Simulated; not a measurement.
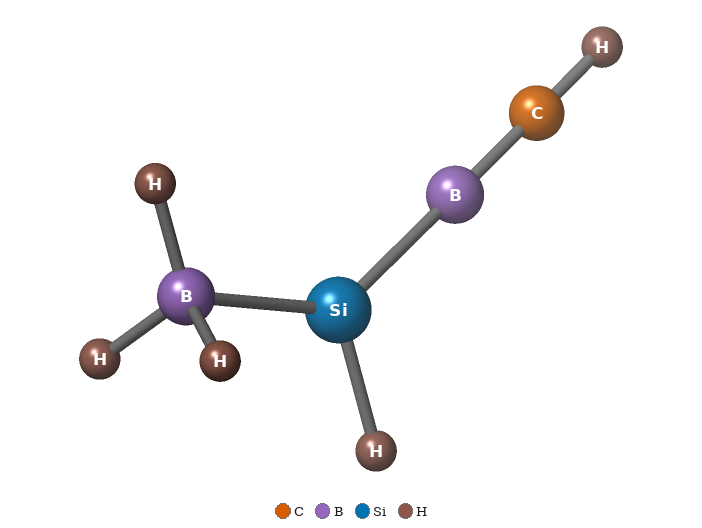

The species has charge −1 and is a spin singlet. Computed geometry: PBE0-D4/def2-TZVPD optimisation. No frequency run is at hand to confirm it as a minimum. Method: RKS B3LYP-D4/def2-TZVPPD.

Q: What is the dispersion correction?

A: −33.1 kJ/mol.

Run time: the B3LYP-D4/def2-TZVPPD run behind this (9 atoms in its input) needed 4.8 s (wall time) on 2 threads of Intel Xeon Platinum 8488C. The host was shared, so the time is rough. The program was a development build.
